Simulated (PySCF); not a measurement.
AgC (quartet)

```xyz
2

Ag    0.0000    0.0000   -0.2044
C     0.0000    0.0000    1.8206
```

Method: PySCF 2.14.0, PBE0/x2c-TZVPPall, spin-free X2C-1e, Gaussian nucleus, at a bond length of 2.025 Å.

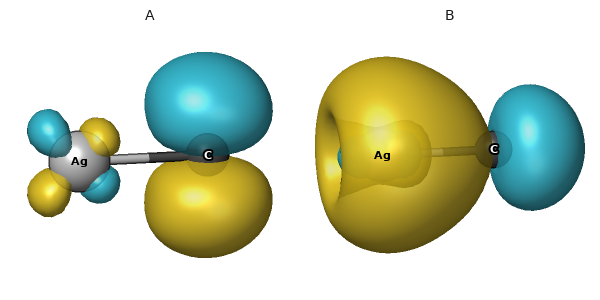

Figure 1. Two frontier α-spin orbitals, each drawn at the value that holds 80 % of its norm (yellow and cyan are the two phases), in no order; of a degenerate pair one member is drawn.

Question: Name the orbitals and rank them from lowest to highest energy.

Answer: Orbital B: σ, occupied in this spin, −6.71 eV; shared between the atoms (Ag 55 %, C 45 %).
Orbital A: π, occupied in this spin, −5.96 eV; mainly on C (90 %).

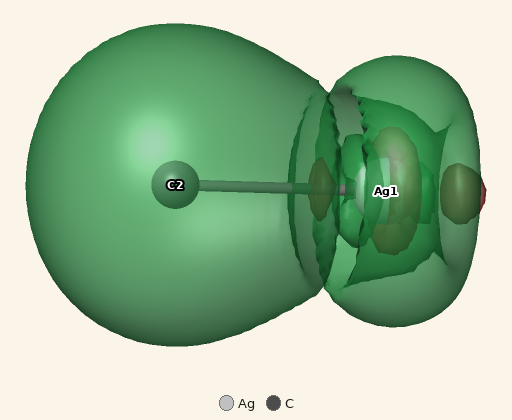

Figure 2. Isosurfaces of the spin density (α minus β) at +0.03 (green) and −0.03 e/Å³ (red), seen from one side.

Question: Where is the unpaired spin?

Answer: The unpaired spin (3 electrons) lies mostly on C2 (about 2.3) and Ag1 (about 0.7), in electrons by Hirshfeld's partition.

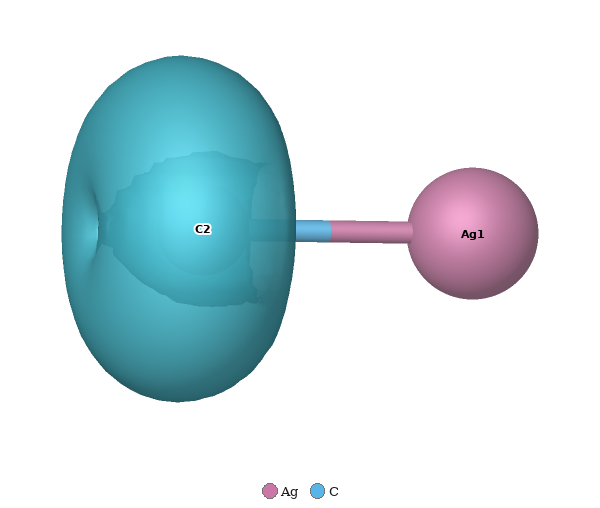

Figure 3. Isosurface of the electron localisation function at 0.8 (cyan), seen from one side. Core shells and regions of very low density are left out.

Question: Describe the localisation domains.

Answer: The ELF exceeds this value in one region wrapped around C (its valence shell). Profiles from the grid: C–Ag (2.02 Å): the ELF peaks at about 0.75 in the valence shell of C, 0.7 Å from its nucleus, and is about 0.25 at the midpoint.
